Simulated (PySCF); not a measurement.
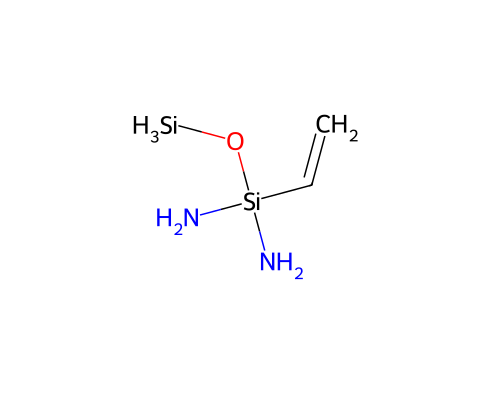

Computed geometry: GFN2-xTB optimisation. No frequency run is at hand to confirm it as a minimum. Level of theory: ωB97X-D/def2-SVPD, gas phase (PySCF 2.14.0). Excitations: vertical, linear response.

Predict the main results.

The species is C₂H₁₀N₂OSi₂ (`C=C[Si](N)(N)O[SiH3]`).
- dipole moment: 1.00 D
- HOMO energy (Kohn–Sham orbital): −9.27 eV
- LUMO energy (Kohn–Sham orbital): 1.59 eV
- HOMO–LUMO gap: 10.86 eV
- mean static polarisability: 92.0 bohr³
- lowest vertical singlet excitation: 6.55 eV
- its oscillator strength: 0.019
- brightest of the 8 lowest singlets: 7.56 eV
- its oscillator strength: 0.30

The geometry is semi-empirical. Around Si such bond lengths and angles can be off by a tenth of an ångström or more and by several degrees, and values that hang on the shape move with them.

Cost: the TDDFT wB97X-D/def2-SVPD run behind this (17 atoms in its input) needed 1.7 min of wall time on one thread of Arm Neoverse N1, with a peak memory of 1 GiB. The host was shared with other jobs, which can slow a run.
